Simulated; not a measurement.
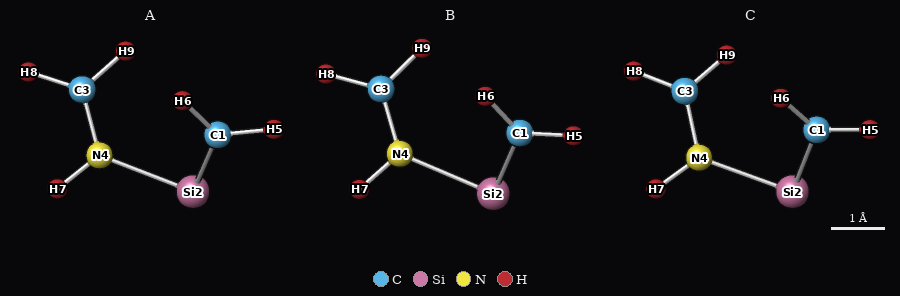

3 geometries from one relaxation of C₂H₅NSi, in shuffled order. A ball-and-stick model, seen at a tilt.



Level of theory: RKS PBE-D4/def2-SVP. (force threshold 0.03 eV/Å; at most 250 steps)

Put them in the order of the run, from the start to the converged end.

Answer. C, A, B. They are steps 0, 1, 8, at +0.158 eV, +0.077 eV relative to the last. Over 7 accepted moves (8 points after the start) the energy falls by 0.158 eV. Largest force component: 1.4 eV/Å at the start, 0.021 eV/Å at the end. The line search rejected the trial step at point 2 of the run, counted from 0. H9 moves most after the best rigid fit: 0.18 Å. By element the largest moves are H 0.18 Å, C 0.10 Å, N 0.08 Å, Si 0.06 Å. Among the contacts that change: Si2–N4 1.901 → 1.947 Å, C3–H8 1.060 → 1.105 Å, C1–H5 1.088 → 1.106 Å, N4–H7 1.020 → 1.032 Å. Bond angles that change, for instance: Si2–N4–H7 124.3° → 115.8°, Si2–N4–C3 122.2° → 129.4°, N4–C3–H8 123.9° → 121.8°.

Run time: the run behind this (9 atoms in its input) took 16 s of wall time on 2 threads of Arm Neoverse V1. Command: `dft run in.yaml --threads 2 --pin off --events-out ev --progress --plain --max-ram 4352MiB`. The host was shared, so the time is rough. The program was a development build.
